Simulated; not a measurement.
# InH₃: crystal structure

InH₃, tetragonal, space group P4/mbm (No. 127), a = 5.206 Å and c = 3.826 Å. This is the relaxed structure, by PBEsol.

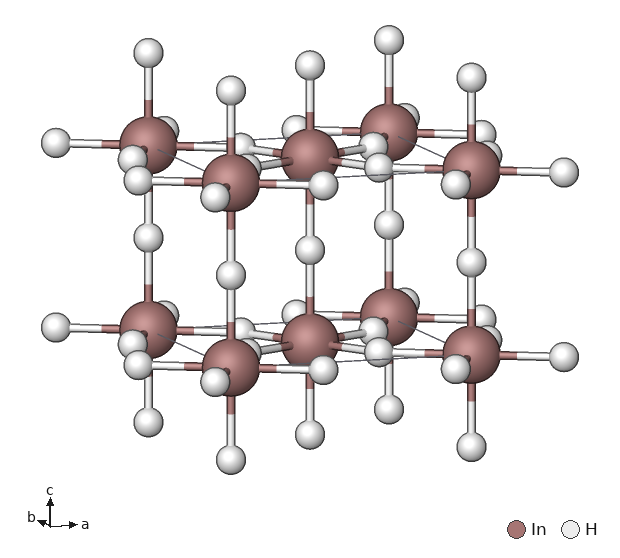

Atoms beyond the cell are drawn where they complete the neighbours of those inside.

Each In has six H neighbours, 1.91–1.92 Å away, at the corners of an octahedron. The InH₆ octahedra share corners with one another. Each H is bound to two In. The bonds link all atoms into one three-dimensional net.

The conventional cell holds 2 formula units in 103.7 Å³, which makes a density of 3.77 g/cm³. The structure was constructed for the calculation and doesn't come from an experiment.

Cost of the run (cell relaxation, PBEsol, InH3, 8 atoms, k-mesh 6×6×8, cutoff 420 eV): 4.4 s of wall time on 4 threads of Arm Neoverse V1, shared host.
